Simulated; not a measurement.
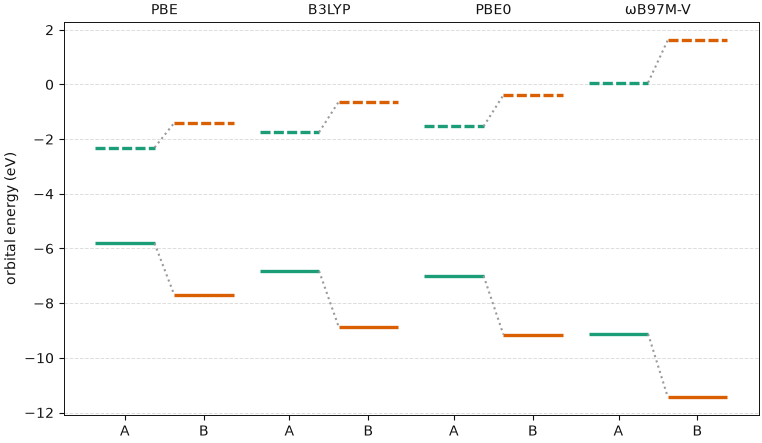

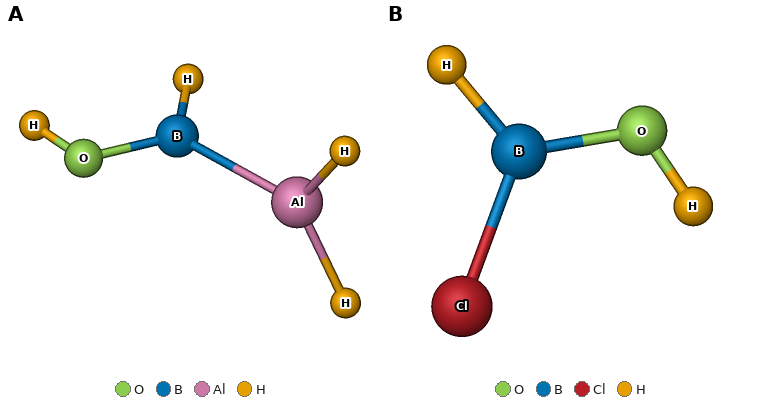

One change: A, AlBH₄O (SMILES O[BH][AlH2]), becomes B, BH₂OCl (SMILES OBCl). AlH₂ on B is replaced by Cl. HOMO (solid) and LUMO (dashed) computed in def2-TZVPP at PBE0-D4/def2-TZVP geometries, both minima by their frequencies, gas phase. Empty levels above zero depend strongly on the basis.

> What does the change do to HOMO and LUMO?

PBE: the HOMO falls by 1.89 eV, the LUMO rises by 0.91 eV, and the separation goes from 3.51 to 6.31 eV. B3LYP: the HOMO falls by 2.05 eV, the LUMO rises by 1.12 eV, and the separation goes from 5.08 to 8.26 eV. PBE0: the HOMO falls by 2.15 eV, the LUMO rises by 1.14 eV, and the separation goes from 5.47 to 8.76 eV. ωB97M-V: the HOMO falls by 2.32 eV, the LUMO rises by 1.56 eV, and the separation goes from 9.20 to 13.08 eV.

> Do the functionals agree on the effect?

They agree on the direction for both levels; the HOMO shift lies between −2.32 and −1.89 eV and the LUMO shift between 0.91 and 1.56 eV, while the separations themselves differ by up to 6.8 eV between functionals.
